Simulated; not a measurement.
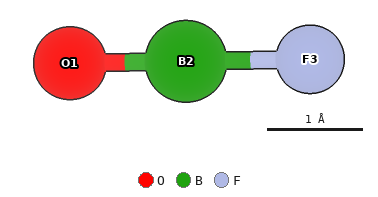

The input geometry (ball-and-stick view, seen on its broad side; atoms are numbered from 1 in the order of the input). Bond lengths as drawn: B–F 1.32 Å and B–O 1.23 Å.

## Frequency calculation of BOF

System: BOF.
Method: CCSDT(Q)/STO-3G, RHF.

The geometry was optimised with CCSDT(Q)/STO-3G. Figures and captions count atoms from 1; the log counts them from 0 in places.

**Output**
```
Functional definition: HF
  name "HF"
  exchange = exact_x
  correlation = 0
210 factors; integrals over basis functions are off by at most 2.5e-3 eV
mean field evaluation 1: about -5338.0690 eV, gradient 3.5e1 eV
mean field evaluation 2: about -5339.8739 eV, gradient 3.1e1 eV
mean field evaluation 4: about -5342.2256 eV, gradient 1.0e0 eV
mean field evaluation 8: about -5342.2330 eV, gradient 6.4e-9 eV
mean field -5342.23295590 eV, -196.3234400336 hartree, gradient 6.4e-9 eV, S^2 0.000000; 0 other end points of the search recorded, 0 dependent functions left out
3 core orbitals not correlated: weight in the atoms' cores, before any rotation towards them, 1.000 or more for the frozen orbitals, at most 0.000 for the correlated occupied ones
reference -5342.23295590 eV, -196.3234400336 hartree; 8, 8 occupied and 4, 4 virtual orbitals, 210 factors
second order -3.92515030 eV of doubles, -0.00000000 eV of singles
cycle   1  -3.64581839 eV  change    2.8e-1 eV  update   1.5e-1
cycle   2  -4.18615249 eV  change   -5.4e-1 eV  update   9.4e-2
cycle   3  -4.40055424 eV  change   -2.1e-1 eV  update   2.1e-2
cycle   4  -4.41686881 eV  change   -1.6e-2 eV  update   7.7e-3
cycle   5  -4.41338378 eV  change    3.5e-3 eV  update   2.9e-3
cycle   6  -4.41206006 eV  change    1.3e-3 eV  update   8.9e-4
cycle   7  -4.41264467 eV  change   -5.8e-4 eV  update   3.3e-4
cycle   8  -4.41294945 eV  change   -3.0e-4 eV  update   1.3e-4
cycle   9  -4.41285700 eV  change    9.2e-5 eV  update   5.4e-5
cycle  10  -4.41284417 eV  change    1.3e-5 eV  update   1.8e-5
cycle  11  -4.41285226 eV  change   -8.1e-6 eV  update   8.2e-6
cycle  12  -4.41284960 eV  change    2.7e-6 eV  update   2.3e-6
cycle  13  -4.41285044 eV  change   -8.4e-7 eV  update   7.6e-7
cycle  14  -4.41285037 eV  change    6.3e-8 eV  update   3.0e-7
cycle  15  -4.41285000 eV  change    3.7e-7 eV  update   1.1e-7
cycle  16  -4.41284964 eV  change    3.6e-7 eV  update   5.3e-8
cycle  17  -4.41284952 eV  change    1.3e-7 eV  update   6.3e-8
cycle  18  -4.41284941 eV  change    1.0e-7 eV  update   3.2e-8
cycle  19  -4.41284937 eV  change    4.0e-8 eV  update   1.5e-8
cycle  20  -4.41284937 eV  change    7.1e-9 eV  update   3.4e-9
cycle  21  -4.41284936 eV  change    2.0e-9 eV  update   1.7e-9
cycle  22  -4.41284937 eV  change  -8.4e-10 eV  update  6.1e-10
perturbative correction 0.00951712 eV, 0.0003497478 hartree
the calculation of the forces begins
mean field evaluation 16: about -5342.2330 eV, gradient 6.4e-9 eV
these checks for a lower state are left out or cut short: starts, cluster_reference, orbital_swaps, neighbouring_geometries, increment
210 factors; integrals over basis functions are off by at most 2.5e-3 eV
mean field -5342.23293881 eV, -196.3234394058 hartree, gradient 1.0e-8 eV, S^2 0.000000; 0 other end points of the search recorded, 0 dependent functions left out
[... from here on the field's lines of each further geometry are left out, up to the last ...]
3 core orbitals not correlated: weight in the atoms' cores, before any rotation towards them, 1.000 or more for the frozen orbitals, at most 0.000 for the correlated occupied ones
reference -5342.23643874 eV, -196.3235680259 hartree; 8, 8 occupied and 4, 4 virtual orbitals, 210 factors
second order -3.92280729 eV of doubles, -0.00000000 eV of singles
cycle   1  -3.64293080 eV  change    2.8e-1 eV  update   1.5e-1
cycle   2  -4.18302400 eV  change   -5.4e-1 eV  update   9.4e-2
cycle   3  -4.39716283 eV  change   -2.1e-1 eV  update   2.1e-2
cycle   4  -4.41328030 eV  change   -1.6e-2 eV  update   7.6e-3
cycle   5  -4.40974969 eV  change    3.5e-3 eV  update   2.8e-3
cycle   6  -4.40844157 eV  change    1.3e-3 eV  update   8.8e-4
cycle   7  -4.40902416 eV  change   -5.8e-4 eV  update   3.2e-4
cycle   8  -4.40932210 eV  change   -3.0e-4 eV  update   1.3e-4
cycle   9  -4.40922904 eV  change    9.3e-5 eV  update   5.3e-5
cycle  10  -4.40921695 eV  change    1.2e-5 eV  update   1.7e-5
cycle  11  -4.40922507 eV  change   -8.1e-6 eV  update   8.1e-6
cycle  12  -4.40922315 eV  change    1.9e-6 eV  update   2.3e-6
cycle  13  -4.40922289 eV  change    2.6e-7 eV  update   7.7e-7
cycle  14  -4.40922252 eV  change    3.7e-7 eV  update   3.0e-7
cycle  15  -4.40922229 eV  change    2.3e-7 eV  update   9.4e-8
cycle  16  -4.40922231 eV  change   -2.2e-8 eV  update   4.2e-8
cycle  17  -4.40922320 eV  change   -8.9e-7 eV  update   1.2e-7
cycle  18  -4.40922315 eV  change    5.3e-8 eV  update   5.4e-8
cycle  19  -4.40922327 eV  change   -1.2e-7 eV  update   2.7e-8
cycle  20  -4.40922328 eV  change   -1.4e-8 eV  update   7.7e-9
cycle  21  -4.40922327 eV  change    9.2e-9 eV  update   4.0e-9
cycle  22  -4.40922327 eV  change    2.8e-9 eV  update   1.1e-9
cycle  23  -4.40922327 eV  change  -3.7e-10 eV  update  5.2e-10
perturbative correction 0.00954021 eV, 0.0003505962 hartree
the calculation of the forces begins
these checks for a lower state are left out or cut short: starts, cluster_reference, orbital_swaps, neighbouring_geometries, increment
210 factors; integrals over basis functions are off by at most 2.5e-3 eV
mean field -5342.22914927 eV, -196.3233001428 hartree, gradient 2.1e-8 eV, S^2 0.000000; 0 other end points of the search recorded, 0 dependent functions left out
3 core orbitals not correlated: weight in the atoms' cores, before any rotation towards them, 1.000 or more for the frozen orbitals, at most 0.000 for the correlated occupied ones
reference -5342.22914927 eV, -196.3233001428 hartree; 8, 8 occupied and 4, 4 virtual orbitals, 210 factors
second order -3.92748291 eV of doubles, -0.00000000 eV of singles
cycle   1  -3.64870676 eV  change    2.8e-1 eV  update   1.5e-1
cycle   2  -4.18927681 eV  change   -5.4e-1 eV  update   9.4e-2
cycle   3  -4.40394610 eV  change   -2.1e-1 eV  update   2.1e-2
cycle   4  -4.42045666 eV  change   -1.7e-2 eV  update   7.8e-3
cycle   5  -4.41701913 eV  change    3.4e-3 eV  update   2.9e-3
cycle   6  -4.41567891 eV  change    1.3e-3 eV  update   9.0e-4
cycle   7  -4.41626914 eV  change   -5.9e-4 eV  update   3.3e-4
cycle   8  -4.41657584 eV  change   -3.1e-4 eV  update   1.4e-4
cycle   9  -4.41648288 eV  change    9.3e-5 eV  update   5.4e-5
cycle  10  -4.41647010 eV  change    1.3e-5 eV  update   1.8e-5
cycle  11  -4.41647891 eV  change   -8.8e-6 eV  update   8.4e-6
cycle  12  -4.41647609 eV  change    2.8e-6 eV  update   2.4e-6
cycle  13  -4.41647647 eV  change   -3.8e-7 eV  update   7.7e-7
cycle  14  -4.41647613 eV  change    3.4e-7 eV  update   3.1e-7
cycle  15  -4.41647567 eV  change    4.6e-7 eV  update   9.9e-8
cycle  16  -4.41647549 eV  change    1.9e-7 eV  update   5.0e-8
cycle  17  -4.41647510 eV  change    3.9e-7 eV  update   6.4e-8
cycle  18  -4.41647502 eV  change    8.1e-8 eV  update   2.7e-8
cycle  19  -4.41647498 eV  change    3.8e-8 eV  update   1.3e-8
cycle  20  -4.41647497 eV  change    7.0e-9 eV  update   5.9e-9
cycle  21  -4.41647498 eV  change   -3.0e-9 eV  update   2.5e-9
cycle  22  -4.41647498 eV  change   -1.4e-9 eV  update  9.9e-10
perturbative correction 0.00949503 eV, 0.0003489360 hartree
the calculation of the forces begins
Total energy: -5346.63628814 eV, -196.4852595088 hartree
Atom 0 at     1.005366    -0.577893     0.490768 Å, force    -0.000485     0.000366    -0.000260 eV/Å
Atom 1 at     0.023488    -0.013444     0.011459 Å, force     0.001362    -0.000951     0.000710 eV/Å
Atom 2 at    -1.028854     0.591437    -0.502227 Å, force    -0.000877     0.000585    -0.000450 eV/Å
Dipole moment:    -0.188119     0.108150    -0.091833 e Å
Vibrations: 390.36 390.36 1012.91 2207.09 cm⁻¹, zero-point energy 0.248013 eV
```

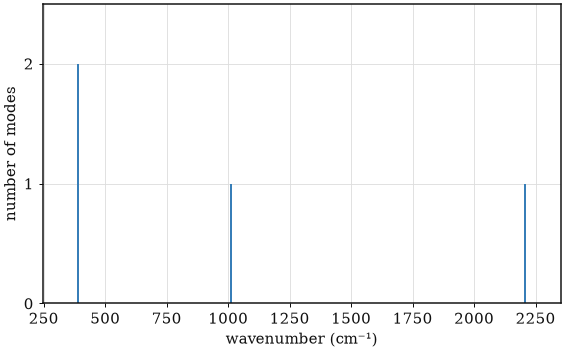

Harmonic vibrational wavenumbers from the force constants; neighbouring modes closer than 8 cm⁻¹ are counted in one stick. 4 modes from 390 to 2207 cm⁻¹, none imaginary.

This output came from the following input.

**Input file**
```yaml
crystal:
  periodic: [false, false, false]
  atoms:
    - {symbol: O, position_ang: [1.005366, -0.577893, 0.490768]}
    - {symbol: B, position_ang: [0.023488, -0.013444, 0.011459]}
    - {symbol: F, position_ang: [-1.028854, 0.591437, -0.502227]}
basis:
  gaussian:
    orbitals: STO-3G
    fitting: {mean_field: x2c-jfit}
magnetization:
  spin_polarized: false
  initial_magnetization: 0
correlation:
  method: ccsdt_q
  frozen_orbitals: {B: 1, F: 1, O: 1}
accuracy: high
phonons:
  temperatures: {t_min: 100, t_max: 600, t_step: 100}
```

Run as:
```bash
dft run run.yaml --threads 1 --pin off --max-ram 2610MiB --events-out events.jsonl --progress --plain --runs-dir runs
```

**Results in brief**

- outcome: converged
- total energy: −196.485260 hartree
- SCF energy: −196.323440 hartree
- MP2 energy: −196.467687 hartree
- correlation energy: −0.161819 hartree
- basis functions: 15
- largest force: 0.002 eV/Å
- T1 diagnostic: 0.019
- SCF solution under orbital rotations: stable
- zero-point energy: 0.009114 hartree
- wavenumbers, lowest and highest: 390 and 2207 cm⁻¹
- hardware: 1 thread of Arm Neoverse V2, 24 GiB of memory available, shared host
- wall time: 2 min
- peak memory: 0.24 GiB
